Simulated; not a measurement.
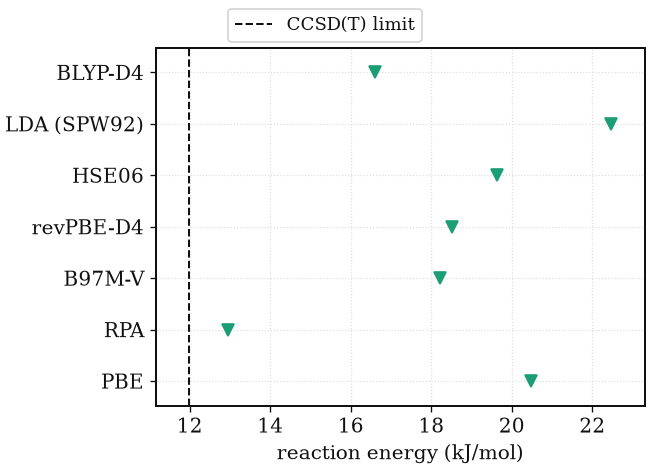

Electronic reaction energy of TiNH₃OCl₂ ([NH2][Ti]([OH])([Cl])[Cl]) + BSiNH₄F₂ (N[SiH2]B(F)F) → TiN₂H₄Cl₂ ([NH2][Ti]([NH2])([Cl])[Cl]) + BSiH₃OF₂ (O[SiH2]B(F)F) (SMILES in brackets) at several levels (functionals in def2-TZVPP unless a basis is named), isolated molecules at PBE0-D4 triple-zeta geometries, minima by their frequencies, no zero-point or thermal terms. The line is frozen-core CCSD(T) at the basis limit (MP2 extrapolated from triple and quadruple zeta, plus CCSD(T) less MP2 in a smaller set). RPA holds a correlation term that converges slowly with the basis, so part of the distance to the limit is basis error. No dispersion term is added to HSE06 and PBE.

**What do zero-point energy and temperature add?**

Zero-point change 1.7 kJ/mol; at 298.15 K and 1 bar the CCSD(T) limit plus thermal terms gives an enthalpy of reaction of 12.2 and a free energy of 16.8 kJ/mol (harmonic PBE0-D4 modes, ideal gas).

**What range do the values span, the line included?**

From 12.0 kJ/mol (CCSD(T) limit) to 22.5 kJ/mol (LDA (SPW92)).

Caveats: no scalar relativity up to krypton; outer-core shells are correlated without core-valence functions, which makes the correlated values less sure; one conformer of each flexible molecule.
